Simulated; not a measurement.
**Zr2CO2 MXene bilayer (AA) in a perpendicular field**

Aim: how the Zr2CO2 MXene bilayer (AA) screens a field along its normal, and what the field does to its bands. A positive field points along +c.

Program: an electronic-structure code. Level of theory: plane-wave DFT, LDA, built-in PAW, in the first sound run; inputs show where later runs differ. Results are calculated unless marked as measured.

## Step 1: The structure

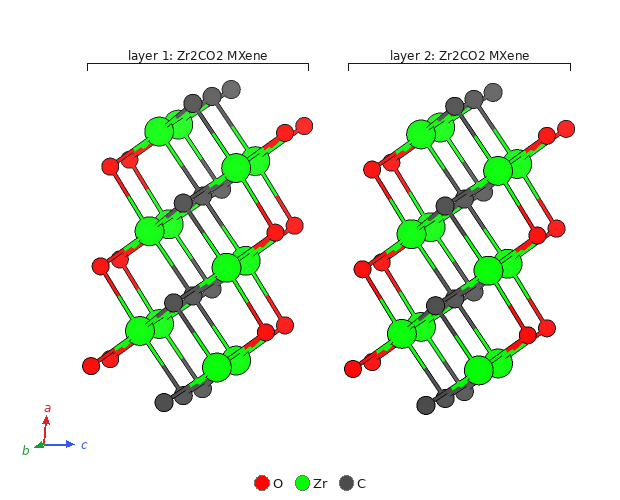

Start, viewed from the side, with the c axis across the page; oxygen red, zirconium green, carbon dark grey. 3×2×1 cells are drawn. Some periodic images of atoms are drawn too.

The cell holds 10 atoms: 4 O, 4 Zr and 2 C. Its edges and angles: a = 3.289 Å, b = 3.289 Å, c = 56.606 Å, α = 90.0°, β = 90.0°, γ = 120.0°. Regions: layer 1: Zr2CO2 MXene, 5 atoms (2 O, 2 Zr and 1 C); layer 2: Zr2CO2 MXene, 5 atoms (2 O, 2 Zr and 1 C). Vacuum lies along c.

## Step 2: Relaxation

The starting cell is a guess, so the in-plane lattice and the atoms are relaxed first, with the slab cut off from its images along the normal.

Input file input.yaml:

```yaml
crystal:
  lattice:
    - [3.289, 0.0, 0.0]
    - [-1.6445, 2.848357553, 0.0]
    - [0.0, 0.0, 56.6058935935]
  atoms:
    - { symbol: O, position: [0.3333333333, 0.6666666667, 0.3868855098] }
    - { symbol: Zr, position: [0.6666666667, 0.3333333333, 0.4077088119] }
    - { symbol: C, position: [0.0, 0.0, 0.4306349013] }
    - { symbol: Zr, position: [0.3333333333, 0.6666666667, 0.4535609906] }
    - { symbol: O, position: [0.6666666667, 0.3333333333, 0.4743842927] }
    - { symbol: O, position: [0.3333333333, 0.6666666667, 0.5256157073] }
    - { symbol: Zr, position: [0.6666666667, 0.3333333333, 0.5464390094] }
    - { symbol: C, position: [0.0, 0.0, 0.5693650987] }
    - { symbol: Zr, position: [0.3333333333, 0.6666666667, 0.5922911881] }
    - { symbol: O, position: [0.6666666667, 0.3333333333, 0.6131144902] }
  periodic: [true, true, false]
kpoints:
  mp_grid: { grid: [12, 12, 1] }
hamiltonian:
  xc: lda
scf:
  occupations: { method: fermi_dirac, width: 0.05 }
  convergence: { dr2_threshold: 1.0e-09 }
relax:
  f_tol: 0.004
  max_steps: 90
  cell: {}
output:
  write_potential: true
  write_density: true
  volumetric_format: npy
```

Command:

```sh
$ dft run input.yaml --threads 4 --pin off --max-ram 6144MiB --backend cpu --events-out ev --progress --plain --runs-dir out
```

Numbers of over 12 decimals in the logs are rounded to 6 here.

The program printed:

```text
Warning: relax.cell: scf.convergence.dr2_threshold = 1e-9 eV is looser than the 1.92267470491e-10 eV advised for a relaxation that steers and ends on the stress (1e-10 eV for each atom of the cell: 10, times the square of relax.cell.stress_2d_tol = 0.05 N/m over 22.8 Å (the atoms' height at the walk's start and 5 Å past either face), 2.192e-2 GPa, over a crystal's default 0.05). What an SCF threshold leaves in a stress goes as its square root, and in the free energy as the threshold itself, and one threshold admits the most on a small cell: [figures from the program's tests cut] Set scf.convergence.dr2_threshold to 1.92267470491e-10 eV or tighter. [rest of the remark cut]
Engine: dft, x86_64-unknown-linux-gnu
Pseudopotentials: kind: paw
Pseudopotential: O, paw, valence charge 6, recommended cutoff 420 eV (normal), O.paw
Pseudopotential: Zr, paw, valence charge 12, recommended cutoff 420 eV (normal), Zr.paw
Pseudopotential: C, paw, valence charge 4, recommended cutoff 420 eV (normal), C.paw
Functional definition: SPW92
  exchange = slater_x
  correlation = pw_c
Crystal: 10 atoms, lattice volume = 530.298 Å³
Basis set: ecut = 420 eV, 10533 PW (Γ)
Bands: 50, of which v1, the nominal top of the filled ones, is band 40 counted from 1 (39 counted from 0)
Symmetry: 12 space group operations
Space group: P-3m1 (ITA 164), of the structure as read, at distance tolerance 8.1e-5 Å
k-points: 19 of 144
Non-local potential: O, projectors of the file, l = 0: 2, l = 1: 2, l = 2: 1
Non-local potential: Zr, projectors of the file, l = 0: 3, l = 1: 2, l = 2: 2, l = 3: 2
Non-local potential: C, projectors of the file, l = 0: 2, l = 1: 2, l = 2: 1
PAW form: soft (Blöchl's): semilocal exchange-correlation on the pseudo side does not see the compensation charge
PAW frozen core: O, regenerated for the run's functional, and the local potential with it (the file was generated under x = pbe(κ = 0.804, μ = 0.219515), c = pbe(β = 0.066725))
PAW frozen core: Zr, regenerated for the run's functional, and the local potential with it (the file was generated under x = pbe(κ = 0.804, μ = 0.219515), c = pbe(β = 0.066725))
PAW frozen core: C, regenerated for the run's functional, and the local potential with it (the file was generated under x = pbe(κ = 0.804, μ = 0.219515), c = pbe(β = 0.066725))
PAW one-centre angular grid: O, 110 points (default); XC on 64 Gauss nodes
PAW one-centre angular grid: Zr, 590 points (default); XC on 64 Gauss nodes
PAW one-centre angular grid: C, 110 points (default); XC on 64 Gauss nodes
Initial density: superposition of atomic densities (neutral atoms: chi_scale 0, normalization atom), corrected by the library's trained network
Initial wavefunctions: pseudopotential atomic-orbital guess
Functional: x = slater, c = lda
SCF iter   1: F=—  HF=-19027.082920 eV  |F-HF|=—  |Δ(HF+E_count)|=         —  Δρ=6.38e-3  dr2=2.06e-1  ethr=1.77e-3  ⟨swp⟩=10.5  Hψ=5994  notcnv=0  defer=29
preconditioner: auto → Resta (q_TF=auto, 1.991 Å⁻¹)  ε∞=2.6  [insulator: Δε(μ)=0.594 eV  Ē_g=8.782 eV  σ=0.050 eV  W_gap=0.99  n_scr=34 (ndim 8)  ℏωp=11.2 eV  f_vac=0.726  D(μ)=0.01/eV (n_scr^D=0)  ε∞_Penn≈2.6  vacuum switching on, ρ_ref=5.6e-3 e/Å³]
SCF iter   2: F=—  HF=-19027.076925 eV  |F-HF|=—  |Δ(HF+E_count)|=   5.99e-3  Δρ=5.39e-3  dr2=2.22e-1  ethr=2.58e-4  ⟨swp⟩=3.1  Hψ=2040  notcnv=0  defer=74
SCF iter   3: F=—  HF=-19027.045375 eV  |F-HF|=—  |Δ(HF+E_count)|=   3.16e-2  Δρ=1.55e-3  dr2=8.49e-3  ethr=2.58e-4  ⟨swp⟩=2.4  Hψ=1538  notcnv=0  defer=74
SCF iter   4: F=—  HF=-19027.044437 eV  |F-HF|=—  |Δ(HF+E_count)|=   9.38e-4  Δρ=3.97e-4  dr2=2.39e-3  ethr=1.06e-5  ⟨swp⟩=3.5  Hψ=2089  notcnv=0  defer=74
SCF iter   5: F=—  HF=-19027.044357 eV  |F-HF|=—  |Δ(HF+E_count)|=   7.95e-5  Δρ=2.74e-4  dr2=1.26e-3  ethr=2.98e-6  ⟨swp⟩=2.8  Hψ=1520  notcnv=0  defer=74
SCF iter   6: F=—  HF=-19027.044304 eV  |F-HF|=—  |Δ(HF+E_count)|=   5.33e-5  Δρ=1.33e-4  dr2=1.25e-4  ethr=1.58e-6  ⟨swp⟩=2.9  Hψ=1338  notcnv=0  defer=74
SCF iter   7: F=—  HF=-19027.044306 eV  |F-HF|=—  |Δ(HF+E_count)|=   1.86e-6  Δρ=4.68e-5  dr2=1.44e-5  ethr=1.57e-7  ⟨swp⟩=3.6  Hψ=1985  notcnv=0  defer=74
SCF iter   8: F=—  HF=-19027.044309 eV  |F-HF|=—  |Δ(HF+E_count)|=   3.11e-6  Δρ=2.14e-5  dr2=2.84e-6  ethr=1.81e-8  ⟨swp⟩=2.8  Hψ=1565  notcnv=0  defer=74
SCF iter   9: F=—  HF=-19027.044340 eV  |F-HF|=—  |Δ(HF+E_count)|=   3.13e-5  Δρ=7.63e-6  dr2=4.52e-7  ethr=3.55e-9  ⟨swp⟩=3.4  Hψ=1908  notcnv=0  defer=74
SCF iter  10: F=—  HF=-19027.044341 eV  |F-HF|=—  |Δ(HF+E_count)|=   1.79e-7  Δρ=2.51e-6  dr2=3.76e-8  ethr=5.65e-10  ⟨swp⟩=3.4  Hψ=1919  notcnv=0  defer=74
SCF iter  11: F=—  HF=-19027.044341 eV  |F-HF|=—  |Δ(HF+E_count)|=   3.77e-8  Δρ=3.29e-6  dr2=7.59e-8  ethr=4.71e-11  ⟨swp⟩=3.5  Hψ=2121  notcnv=0  defer=74
SCF iter  12: F=—  HF=-19027.044341 eV  |F-HF|=—  |Δ(HF+E_count)|=   8.68e-9  Δρ=1.55e-6  dr2=1.72e-8  ethr=4.71e-11  ⟨swp⟩=2.5  Hψ=1415  notcnv=0  defer=74
SCF iter  13: F=—  HF=-19027.044341 eV  |F-HF|=—  |Δ(HF+E_count)|=   1.85e-9  Δρ=4.42e-7  dr2=1.31e-9  ethr=2.14e-11  ⟨swp⟩=3.1  Hψ=1510  notcnv=0  defer=74
SCF iter  14: F=-19027.044341 eV  HF=-19027.044341 eV  |F-HF|=5.20e-10  |Δ(HF+E_count)|=  1.49e-10  Δρ=9.52e-8  dr2=2.53e-10  ethr=1.25e-12  ⟨swp⟩=11.9  Hψ=7390  notcnv=0
SCF 1 converged in 14 iterations: F = -19027.044341 eV  dr2 = 2.53e-10
  greatest PAW one-centre occupation: 0.997 electrons in one spin orbital (limit 2), on the Zr atom at site 8 (counted from 0), in its partial waves of l = 0
relax step   1: F+E_penalty+E_count = -19027.04434059 eV  Δ(F+E_penalty+E_count) = +0.000e0 eV  max|allowed force component| = 5.005e0 eV/Å  Δτ_max = 0.0000 Å  P = -18.132 N/m  Ω = 530.298 Å³  fix = [c, alpha, beta]  reactions: c -0.000 N/m  (14 SCF iters, accepted)
Crystal: 10 atoms, lattice volume = 523.106 Å³
Basis set: ecut = 420 eV, 10449 PW (Γ)
Initial density: handed on by an earlier stage of this run
Initial wavefunctions: those handed on with the density
iter 1 solved again at ethr=2.65e-3 eV; its pass at ethr=3.10e-3 eV (dr2=2.12e0 eV) is discarded
SCF iter   1: F=—  HF=-19029.766300 eV  |F-HF|=—  |Δ(HF+E_count)|=         —  Δρ=1.80e-2  dr2=2.15e0  ethr=2.65e-3  ⟨swp⟩=1.6  Hψ=6701  notcnv=0
preconditioner: auto → Resta (q_TF=auto, 1.995 Å⁻¹)  ε∞=2.4  [insulator: Δε(μ)=0.662 eV  Ē_g=9.676 eV  σ=0.050 eV  W_gap=1.00  n_scr=34 (ndim 8)  ℏωp=11.2 eV  f_vac=0.722  D(μ)=0.00/eV (n_scr^D=0)  ε∞_Penn≈2.4  vacuum switching on, ρ_ref=6.8e-3 e/Å³]
SCF iter   2: F=—  HF=-19029.089262 eV  |F-HF|=—  |Δ(HF+E_count)|=   6.77e-1  Δρ=6.64e-3  dr2=4.61e-1  ethr=2.65e-3  ⟨swp⟩=3.2  Hψ=2037  notcnv=0  defer=2
[...]
relax step  11: F+E_penalty+E_count = -19029.85633578 eV  Δ(F+E_penalty+E_count) = -1.063e-2 eV  max|allowed force component| = 2.050e-1 eV/Å  Δτ_max = 0.0462 Å  P = +0.399 N/m  Ω = 535.765 Å³  energy of the carried Pulay correction = -5.013e-3 eV  fix = [c, alpha, beta]  reactions: c +0.000 N/m  (12 SCF iters, accepted)
relax step  12: F+E_penalty+E_count = -19029.85843379 eV  Δ(F+E_penalty+E_count) = -2.098e-3 eV  max|allowed force component| = 9.064e-3 eV/Å  Δτ_max = 0.0255 Å  P = +0.011 N/m  Ω = 537.775 Å³  energy of the carried Pulay correction = -6.843e-3 eV  fix = [c, alpha, beta]  reactions: c +0.000 N/m  (11 SCF iters, accepted)
relax step  13: F+E_penalty+E_count = -19029.85842055 eV  Δ(F+E_penalty+E_count) = +1.324e-5 eV  max|allowed force component| = 4.869e-3 eV/Å  Δτ_max = 0.0004 Å  P = +0.008 N/m  Ω = 537.796 Å³  energy of the carried Pulay correction = -6.862e-3 eV  fix = [c, alpha, beta]  reactions: c +0.000 N/m  (7 SCF iters, accepted)
relax step  14: F+E_penalty+E_count = -19029.85839095 eV  Δ(F+E_penalty+E_count) = +2.959e-5 eV  max|allowed force component| = 1.730e-4 eV/Å  Δτ_max = 0.0007 Å  P = +0.000 N/m  Ω = 537.832 Å³  energy of the carried Pulay correction = -6.894e-3 eV  fix = [c, alpha, beta]  reactions: c +0.000 N/m  (7 SCF iters, accepted)
relax step  15: F+E_penalty+E_count = -19029.86612208 eV  Δ(F+E_penalty+E_count) = -7.731e-3 eV  max|allowed force component| = 7.220e-4 eV/Å  Δτ_max = 0.0000 Å  P = +0.155 N/m  Ω = 537.832 Å³  fix = [c, alpha, beta]  reactions: c +0.000 N/m  stress off target by 1.55e-1 N/m on what of the cell is left free  SCF on the basis re-selected at this cell (its energy is not comparable with the rows above)  (7 SCF iters)
relax step  16: F+E_penalty+E_count = -19029.86590593 eV  Δ(F+E_penalty+E_count) = +2.161e-4 eV  max|allowed force component| = 2.304e-3 eV/Å  Δτ_max = 0.0014 Å  P = +0.008 N/m  Ω = 538.093 Å³  energy of the carried Pulay correction = -2.394e-4 eV  fix = [c, alpha, beta]  reactions: c +0.000 N/m  (8 SCF iters, accepted)
iter 1 solved again at ethr=4.36e-8 eV; its pass at ethr=3.10e-3 eV (dr2=3.49e-5 eV) is discarded
SCF iter   1: F=—  HF=-19029.865773 eV  |F-HF|=—  |Δ(HF+E_count)|=         —  Δρ=1.57e-5  dr2=3.25e-8  ethr=4.36e-8  ⟨swp⟩=7.2  Hψ=10978  notcnv=0
preconditioner: auto → Resta (q_TF=auto, 1.986 Å⁻¹)  ε∞=1.7  [insulator: Δε(μ)=0.814 eV  Ē_g=16.502 eV  σ=0.050 eV  W_gap=1.00  n_scr=34 (ndim 8)  ℏωp=13.6 eV  f_vac=0.763  D(μ)=0.00/eV (n_scr^D=0)  ε∞_Penn≈1.7  vacuum switching on, ρ_ref=2.0e-2 e/Å³]
SCF iter   2: F=—  HF=-19029.865992 eV  |F-HF|=—  |Δ(HF+E_count)|=   2.20e-4  Δρ=7.85e-6  dr2=1.15e-8  ethr=4.07e-11  ⟨swp⟩=5.4  Hψ=3505  notcnv=0
SCF iter   3: F=—  HF=-19029.866087 eV  |F-HF|=—  |Δ(HF+E_count)|=   9.47e-5  Δρ=3.15e-6  dr2=1.10e-8  ethr=1.44e-11  ⟨swp⟩=3.7  Hψ=1825  notcnv=0
SCF iter   4: F=—  HF=-19029.866124 eV  |F-HF|=—  |Δ(HF+E_count)|=   3.68e-5  Δρ=5.76e-7  dr2=8.57e-9  ethr=1.38e-11  ⟨swp⟩=2.6  Hψ=1535  notcnv=0
SCF iter   5: F=-19029.866126 eV  HF=-19029.866126 eV  |F-HF|=3.06e-7  |Δ(HF+E_count)|=   1.80e-6  Δρ=1.40e-7  dr2=5.46e-11  ethr=1.25e-12  ⟨swp⟩=16.0  Hψ=8585  notcnv=0
SCF 17 converged in 5 iterations: F = -19029.866126 eV  dr2 = 5.46e-11
relax step  17: F+E_penalty+E_count = -19029.86612601 eV  Δ(F+E_penalty+E_count) = -2.201e-4 eV  max|allowed force component| = 2.351e-3 eV/Å  Δτ_max = 0.0000 Å  P = +0.009 N/m  Ω = 538.093 Å³  fix = [c, alpha, beta]  reactions: c +0.000 N/m  stress off target by 9.37e-3 N/m on what of the cell is left free  SCF on the basis re-selected at this cell (its energy is not comparable with the rows above)  (5 SCF iters)
basis re-selected at this cell: Δ(F+E_penalty+E_count) = -2.201e-4 eV, ΔP = +0.002 N/m vs the last step (what re-selecting the basis moved, of the pressure what is left beyond the Pulay correction that the steps carried, after the strain that the cell walked since its last selection, with what the two solves' SCF thresholds leave and, on support functions, any second-order correction that the steps lacked; it is no m [...]
WARN: The output density's exchange-correlation potential varies sharply where the density is thin. Do not read a vacuum level from v_tot or v_xc, or from such a field of the output density. On a cell that repeats whose density bears no net charge and no dipole along the vacuum's axis use v_es (v_loc + v_h of the components); under efield.dipole_correction with no amplitude use v_es + v_field, which holds any externa [...]
SCF converged after 5 iterations
Free energy (F): -19029.866126 eV
Harris-Foulkes:  -19029.866126 eV  (|F-HF|=3.06e-7)
Internal energy: -19029.866111 eV  (E = F + TS)
E sigma→0 (E₀):  -19029.866118 eV
Entropy (-TS):   -0.000015 eV (-0.002 meV/atom)
Fermi energy:    -5.058084 eV
--- Per-component energies (eV) ---
  E_band       = -1780.011063
  E_kinetic    = 2224.530457
  E_local      = -625489.584441  (includes V_loc(G=0)·N_el)
  E_nonlocal   = 577.970374
  E_hartree    = 311331.499681
  E_xc         = -1036.400179
  E_vxc        = -1265.767574  (∫ρ·V_xc dr)
  E_paw        = -12164.127993  (= ΣΔE_a)
  E_vpaw       = -490.170993  (= ΣTr[D̂ρ^β])
  E_aug_tail   = 0.010120  (compensation charges beyond the density's cutoff)
  E_ewald      = 305524.240915
  E_core_change = 1.994955  (= ΣΔE_core)
  E_smearing   = -0.000015  (= −TS)
  E_closure    = 0.000000  (closes the sum)
  Σ components = -19029.866126   (vs F -19029.866126, Δ=0.00e0)
--- Forces (eV/Å), atoms counted from 1 ---
  atom   1  O     -0.00000000     0.00000000     0.00074140
  atom   2  Zr     0.00000000     0.00000000     0.00080967
  atom   3  C      0.00000000     0.00000000     0.00104401
  atom   4  Zr     0.00000000    -0.00000000    -0.00209033
  atom   5  O     -0.00000000    -0.00000000    -0.00235084
  atom   6  O      0.00000000     0.00000000     0.00235084
  atom   7  Zr     0.00000000     0.00000000     0.00209033
  atom   8  C      0.00000000    -0.00000000    -0.00104401
  atom   9  Zr     0.00000000    -0.00000000    -0.00080967
  atom  10  O      0.00000000    -0.00000000    -0.00074140
  max |Σ_I F_I| component: 9.25e-18 eV/Å
--- 2D stress c σ (N/m, compression-positive) ---
        0.009373       0.000000      -0.000000
        0.000000       0.009373       0.000000
       -0.000000       0.000000       0.000000
  P = ½ c Tr σ = 0.0094 N/m
--- Band table (eV; the first three rows and the last of 19) ---
  k-point 0: bands = [... 36 lower, -5.4816, -5.4816, -5.4583, -5.4583, -3.8067, -3.8067, -3.5917, -3.5917, ... 6 higher]
  k-point 1: bands = [... 36 lower, -5.9630, -5.8462, -5.8369, -5.6368, -3.6981, -3.6409, -3.5158, -3.2004, ... 6 higher]
  k-point 2: bands = [... 36 lower, -6.3669, -6.2904, -6.2145, -6.0777, -3.9773, -3.8252, -2.9668, -2.8431, ... 6 higher]
  k-point 18: bands = [... 36 lower, -7.7260, -7.6761, -7.5519, -7.5519, -3.6175, -3.4319, -2.5292, -2.5292, ... 6 higher]
  the weakly bound empty levels are not read free of the cell's end (no_gap_told)
--- Relaxed structure (15 steps of the walk, 13 accepted, 2 SCFs on fresh bases) ---
  F+E_penalty+E_count = -19029.86612601 eV   max|allowed force component| = 2.351e-3 eV/Å   (the final SCF, on the basis selected at the relaxed cell)
  cell:  # Å, volume = 538.0928 Å³
    - [3.313084, 0, 0]
    - [-1.656542, 2.869215, 0]
    - [0, 0, 56.6058935935]
  atoms:
    - { symbol: O, position: [0.333333, 0.666667, 0.407855] }
    - { symbol: Zr, position: [0.666667, 0.333333, 0.423221] }
    - { symbol: C, position: [1.074082538595902e-17, 0, 0.447499] }
    - { symbol: Zr, position: [0.333333, 0.666667, 0.471806] }
    - { symbol: O, position: [0.666667, 0.333333, 0.486379] }
    - { symbol: O, position: [0.333333, 0.666667, 0.513621] }
    - { symbol: Zr, position: [0.666667, 0.333333, 0.528194] }
    - { symbol: C, position: [-1.074082538595901e-17, 0, 0.552501] }
    - { symbol: Zr, position: [0.333333, 0.666667, 0.576779] }
    - { symbol: O, position: [0.666667, 0.333333, 0.592145] }
```

It took 2 min on 4 threads of AMD EPYC 9R14 (Zen 4), shared host; peak memory 1.4 GiB.

Step by step:

```
step  energy less that of the first step (eV)  largest force component (eV/Å)  volume (Å³)
   1                                   0.0000                          5.0050       530.30
   2                                  -1.9360                          2.5800       523.11
   3                                  -2.2909                          0.2929       538.81
   4                                  -2.4665                          0.2651       522.36
   5                                  -2.5356                          0.0830       519.71
   6                                  -2.6116                          0.1822       519.89
   7                                  -2.6930                          0.3089       520.98
   8                                  -2.8014                          0.1003       531.20
   9                                  -2.5754                          1.4427       539.20
  10                                  -2.7602                          0.4639       546.28
  11                                  -2.8120                          0.2050       535.76
  12                                  -2.8141                          0.0091       537.78
  13                                  -2.8141                          0.0049       537.80
  14                                  -2.8141                          0.0002       537.83
 15*                                  -2.8218                          0.0007       537.83
  16                                  -2.8216                          0.0023       538.09
 17*                                  -2.8218                          0.0024       538.09
```

Relaxation steps marked * repeat the geometry before them on a plane-wave basis chosen anew for their cell, so energy and pressure can jump there. Relaxation steps 9, 10 were tried and not accepted.

The run keeps the 12 symmetry operations that it works with, so distortions that break them were not tested.

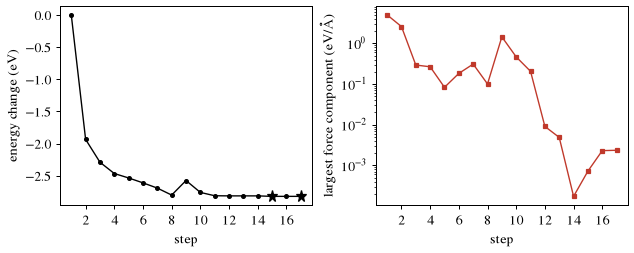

Energy and largest force along the relaxation. Stars mark steps on a basis chosen anew.

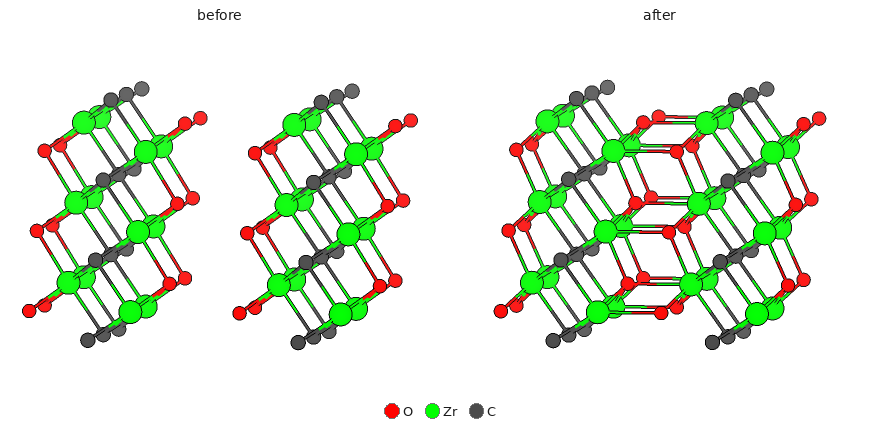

Before and after, at one scale.

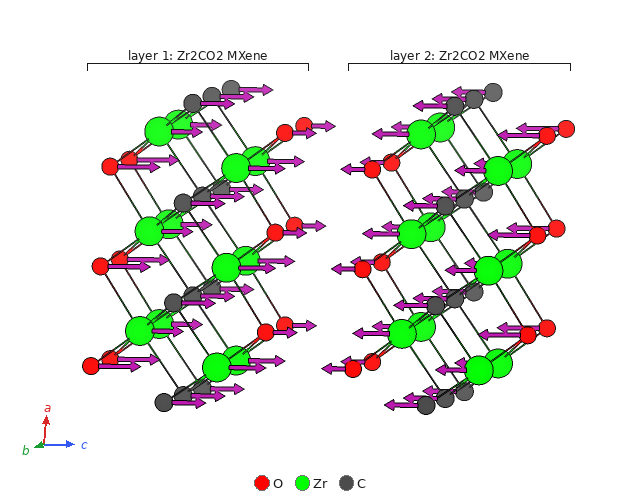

Displacements in the relaxation, exaggerated, measured against the changing cell; the longest in the cell stands for 1.19 Å. 3×2×1 cells are drawn. Some periodic images of atoms are drawn too.

```
cell as run  before  after  change
      a (Å)   3.289  3.313  +0.7 %
      b (Å)   3.289  3.313  +0.7 %
```

The atoms that moved most (Å, along periodic axes as changes of fractional coordinates times the final cell, across vacuum about the mean position):

```
atom     dx     dy      dz  length
  O1  0.000  0.000   1.187   1.187
 O10  0.000  0.000  -1.187   1.187
 Zr4  0.000  0.000   1.033   1.033
 Zr7  0.000  0.000  -1.033   1.033
  C8  0.000  0.000  -0.955   0.955
  C3  0.000  0.000   0.955   0.955
 Zr9  0.000  0.000  -0.878   0.878
 Zr2  0.000  0.000   0.878   0.878
```

The lattice constant a goes from 3.289 to 3.313 Å.

(Continued in part 2 of 3.)

[Logs are printed without paths, hosts, clocks, repeated set-up lines and the standing remarks that a program may print on its own settings, such as how far it seeks lower states.]

[Hosts, paths, dates, database ids (printed as entryN), source tags and the programs' standing remarks are cut or masked in the printed files.]

[Maps of the electrostatic potential energy from the program leave out the sawtooth potential of an applied field or a dipole correction, so their vacuum need not be flat; planar profiles and work functions include it.]
